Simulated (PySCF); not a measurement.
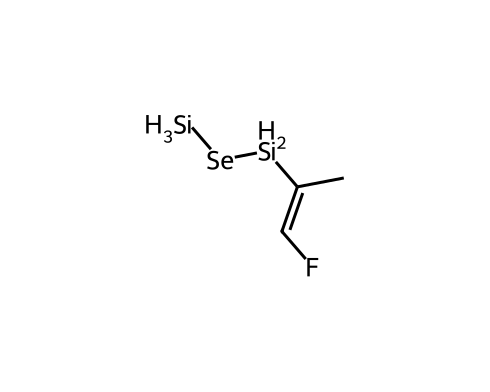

Computed geometry: GFN2-xTB optimisation. No frequency run is at hand to confirm it as a minimum. Level of theory: PBE0/def2-SVPD, gas phase (PySCF 2.14.0). Excitations: vertical, linear response.

Computed properties:

The species is C3H9FSeSi2 (`C/C(=C\F)[SiH2][Se][SiH3]`).
- dipole moment: 1.12 D
- HOMO energy (Kohn–Sham orbital): −6.84 eV
- LUMO energy (Kohn–Sham orbital): −0.77 eV
- HOMO–LUMO gap: 6.07 eV
- mean static polarisability: 119.1 bohr³
- lowest vertical singlet excitation: 4.91 eV
- its oscillator strength: 0.016
- brightest of the 8 lowest singlets: 6.04 eV
- its oscillator strength: 0.07

The geometry is semi-empirical. Around Se, Si such bond lengths and angles can be off by a tenth of an ångström or more and by several degrees, and values that hang on the shape move with them.

Run time: the TDDFT PBE0/def2-SVPD run behind this (16 atoms in its input) took 57 s of wall time on one thread of Arm Neoverse V2, with a peak memory of 1 GiB. The host was shared with other jobs.
